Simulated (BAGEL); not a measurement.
**B3LYP/6-31G(d) (density fitting with qzvpp-jkfit, spherical functions) run of CH4N2OSi (SMILES N#C[SiH](N)O)**

What is the energy change on altering one bond length of CH4N2OSi at B3LYP/6-31G* (density fitting with qzvpp-jkfit, spherical functions)? 

Program for the calculation: BAGEL 1.2.2.

1 further run of the same task is left out (set aside as unsound or not needed).

**1. The structure to begin with**

The species is CH4N2OSi (9 atoms), meant as a singlet with charge 0. As SMILES, `N#C[SiH](N)O`. The coordinates come from a GFN2-xTB relaxation. This is one conformer, not always the lowest.

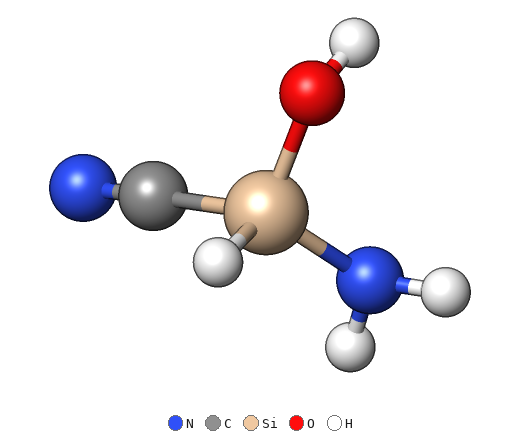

The structure, seen from a chosen angle (nitrogen blue, carbon grey, silicon light orange, oxygen red, hydrogen white).

**2. A single-point energy at B3LYP/6-31G(d) (density fitting with qzvpp-jkfit, spherical functions)**

input.json

```json
{ "bagel": [

{
  "title": "molecule",
  "basis": "6-31gs.json",
  "df_basis": "qzvpp-jkfit",
  "angstrom": true,
  "geometry": [
    { "atom": "N", "xyz": [       2.191590,      -0.756900,       1.703920 ] },
    { "atom": "C", "xyz": [       1.414690,      -0.293930,       1.001880 ] },
    { "atom": "Si", "xyz": [       0.178550,       0.466290,      -0.184220 ] },
    { "atom": "N", "xyz": [      -0.674080,      -0.919520,      -0.747790 ] },
    { "atom": "O", "xyz": [      -0.843070,       1.486960,       0.546370 ] },
    { "atom": "H", "xyz": [       0.874860,       1.350260,      -1.109270 ] },
    { "atom": "H", "xyz": [      -1.483110,      -0.788360,      -1.333970 ] },
    { "atom": "H", "xyz": [      -0.160330,      -1.732160,      -1.046420 ] },
    { "atom": "H", "xyz": [      -1.499100,       1.187360,       1.169510 ] }
  ]
},

{ "title": "ks", "xc_func": "b3lyp" },

{ "title": "print", "file": "orbitals.molden", "orbitals": true }

]}
```

The basis set 6-31G* is read from a file made from the Basis Set Exchange's data (not shown).

The run is started by

```console
$ BAGEL_NUM_THREADS=1 BAGEL input.json > input.out
```

The program printed:

```text
* using 1 threads per process

  ===============================================================
  ===============================================================

  *** Geometry ***

  { "atom" : "N", "xyz" : [      4.141505,     -1.430334,      3.219942 ] },
  { "atom" : "C", "xyz" : [      2.673377,     -0.555447,      1.893279 ] },
  { "atom" : "Si", "xyz" : [      0.337411,      0.881160,     -0.348125 ] },
  { "atom" : "N", "xyz" : [     -1.273827,     -1.737641,     -1.413118 ] },
  { "atom" : "O", "xyz" : [     -1.593171,      2.809947,      1.032490 ] },
  { "atom" : "H", "xyz" : [      1.653246,      2.551622,     -2.096216 ] },
  { "atom" : "H", "xyz" : [     -2.802672,     -1.489784,     -2.520838 ] },
  { "atom" : "H", "xyz" : [     -0.302980,     -3.273308,     -1.977447 ] },
  { "atom" : "H", "xyz" : [     -2.832888,      2.243785,      2.210054 ] },

  Number of auxiliary basis functions:      506

  Since a DF basis is specified, we compute 2- and 3-index integrals:
    o Being stored without compression. Storage requirement is 0.027 GB

  Number of basis functions:       82
  Number of electrons      :       46

    * METHOD: MOLECULE                             0.23

  *** Kohn-Sham DFT ***

    * Removing 16435 points whose weight is below 1.00e-10
    * Grid points: 117719

  === Nuclear Repulsion ===
   210.9964991166

       - DIIS with orbital gradients will be used.

  === KS iteration (b3lyp / 6-31gs.json) ===
      0       -475.66456744          0.13628219           0.38
      1       -341.91775621          0.24519169           0.41
      2       -395.31701568          0.16729759           0.37
      3       -470.46644653          0.13222078           0.36
      4       -501.91914259          0.10925847           0.41
      5       -514.58649425          0.02013366           0.56
      6       -514.50246370          0.02612377           0.34
      7       -514.72593190          0.01187146           0.34
      8       -514.77639981          0.00316576           0.37
      9       -514.78110131          0.00055276           0.34
     10       -514.78122583          0.00022669           0.34
     11       -514.78125076          0.00004545           0.34
     12       -514.78125164          0.00001541           0.34
     13       -514.78125173          0.00000619           0.34
     14       -514.78125174          0.00000229           0.34
     15       -514.78125175          0.00000052           0.34
     16       -514.78125175          0.00000014           0.34
     17       -514.78125175          0.00000012           0.34
     18       -514.78125175          0.00000002           0.34
     19       -514.78125175          0.00000001           0.34
    * SCF iteration converged.

    * Permanent dipole moment:
           (    1.291547,     0.131198,     1.015055) a.u.

    * METHOD: KS                                   7.85

    * METHOD: PRINT                                0.01

  ===============================================================
```

Run time: 8.4 s. Hardware: 1 thread of Arm Neoverse V2, shared host; peak memory 0.46 GiB.

**3. The distorted shape at the same level**

input.json

```json
{ "bagel": [

{
  "title": "molecule",
  "basis": "6-31gs.json",
  "df_basis": "qzvpp-jkfit",
  "angstrom": true,
  "geometry": [
    { "atom": "N", "xyz": [    3.180470,   -1.365056,    2.652769 ] },
    { "atom": "C", "xyz": [    2.403570,   -0.902086,    1.950729 ] },
    { "atom": "Si", "xyz": [    0.178550,    0.466290,   -0.184220 ] },
    { "atom": "N", "xyz": [   -0.674080,   -0.919520,   -0.747790 ] },
    { "atom": "O", "xyz": [   -0.843070,    1.486960,    0.546370 ] },
    { "atom": "H", "xyz": [    0.874860,    1.350260,   -1.109270 ] },
    { "atom": "H", "xyz": [   -1.483110,   -0.788360,   -1.333970 ] },
    { "atom": "H", "xyz": [   -0.160330,   -1.732160,   -1.046420 ] },
    { "atom": "H", "xyz": [   -1.499100,    1.187360,    1.169510 ] }
  ]
},
{ "title": "ks", "xc_func": "b3lyp" },
{ "title": "print", "file": "orbitals.molden", "orbitals": true }

]}
```

The basis set 6-31G* is read from a file made from the Basis Set Exchange's data (not shown).

The run is started by

```console
$ BAGEL_NUM_THREADS=1 BAGEL input.json > input.out
```

The program printed:

```text
* using 1 threads per process

  ===============================================================
  ===============================================================

  *** Geometry ***

  { "atom" : "N", "xyz" : [      6.010217,     -2.579582,      5.013007 ] },
  { "atom" : "C", "xyz" : [      4.542089,     -1.704695,      3.686344 ] },
  { "atom" : "Si", "xyz" : [      0.337411,      0.881160,     -0.348125 ] },
  { "atom" : "N", "xyz" : [     -1.273827,     -1.737641,     -1.413118 ] },
  { "atom" : "O", "xyz" : [     -1.593171,      2.809947,      1.032490 ] },
  { "atom" : "H", "xyz" : [      1.653246,      2.551622,     -2.096216 ] },
  { "atom" : "H", "xyz" : [     -2.802672,     -1.489784,     -2.520838 ] },
  { "atom" : "H", "xyz" : [     -0.302980,     -3.273308,     -1.977447 ] },
  { "atom" : "H", "xyz" : [     -2.832888,      2.243785,      2.210054 ] },

  Number of auxiliary basis functions:      506

  Since a DF basis is specified, we compute 2- and 3-index integrals:
    o Being stored without compression. Storage requirement is 0.027 GB

  Number of basis functions:       82
  Number of electrons      :       46

    * METHOD: MOLECULE                             0.22

  *** Kohn-Sham DFT ***

    * Removing 14803 points whose weight is below 1.00e-10
    * Grid points: 119351

  === Nuclear Repulsion ===
   183.5717133858

       - DIIS with orbital gradients will be used.

  === KS iteration (b3lyp / 6-31gs.json) ===
      0       -455.18329852          0.11981566           0.35
      1       -185.41615661          0.13584709           0.34
      2       -359.32213639          0.12564847           0.34
      3       -483.77788292          0.06325587           0.33
      4       -446.86234003          0.17526790           0.33
      5       -453.32631224          0.14057952           0.38
      6       -466.82232804          0.13867880           0.33
      7       -400.81174012          0.09111223           0.33
      8       -512.98570220          0.05491661           0.33
      9       -481.97621721          0.08461562           0.33
     10       -487.62970691          0.05345902           0.33
     11       -504.09578593          0.07578034           0.33
     12       -503.04291614          0.08167553           0.33
     13       -492.73217143          0.11952570           0.35
     14       -439.01532825          0.12161739           0.33
     15       -441.16984116          0.13522429           0.33
     16       -479.34274704          0.10138905           0.33
     17       -509.95968654          0.07211411           0.33
     18       -498.40349372          0.10106503           0.33
     19       -514.37799842          0.01769299           0.34
     20       -514.22107877          0.02901328           0.33
     21       -514.53609059          0.01133641           0.33
     22       -514.56020057          0.01105997           0.33
     23       -514.63051983          0.00317147           0.33
     24       -514.63243023          0.00226205           0.33
     25       -514.63522805          0.00064543           0.33
     26       -514.63547909          0.00008810           0.33
     27       -514.63548344          0.00003599           0.33
     28       -514.63548386          0.00001972           0.33
     29       -514.63548392          0.00001337           0.33
     30       -514.63548401          0.00000712           0.35
     31       -514.63548405          0.00000248           0.33
     32       -514.63548405          0.00000107           0.33
     33       -514.63548405          0.00000025           0.33
     34       -514.63548405          0.00000015           0.33
     35       -514.63548405          0.00000014           0.33
     36       -514.63548405          0.00000004           0.33
     37       -514.63548405          0.00000001           0.33
     38       -514.63548405          0.00000000           0.33
    * SCF iteration converged.

    * Permanent dipole moment:
           (    2.932728,    -0.805649,     2.530677) a.u.

    * METHOD: KS                                  13.57

    * METHOD: PRINT                                0.01

  ===============================================================
```

Run time: 14 s. Hardware: 1 thread of Arm Neoverse V2, shared host; peak memory 0.47 GiB.

**4. What came out**

At B3LYP/6-31G* (density fitting with qzvpp-jkfit, spherical functions):

| quantity | value |
| --- | --- |
| first shape: total energy | -514.78125 Eh |
| first shape: dipole moment | 4.19 D |
| first shape: HOMO energy | -7.71 eV |
| first shape: LUMO energy | -0.39 eV |
| first shape: HOMO–LUMO gap | 7.32 eV |
| distorted shape: total energy | -514.63548 Eh |
| distorted shape: dipole moment | 10.06 D |
| distorted shape: HOMO energy | -6.87 eV |
| distorted shape: LUMO energy | -3.84 eV |
| distorted shape: HOMO–LUMO gap | 3.03 eV |
| energy change with the C2–Si3 bond stretched from 1.874 to 3.374 Å | 3.967 eV |

In words: One bond (distorted shape) is far stretched, which a spin-restricted single reference describes badly; a broken-symmetry solution may lie lower. With the C2–Si3 bond stretched from 1.874 to 3.374 Å the energy rises by 3.97 eV (91 kcal/mol). The first shape isn't relaxed at this level, so the change isn't measured from a minimum. A restricted reference can't describe the breaking bond well at this length.
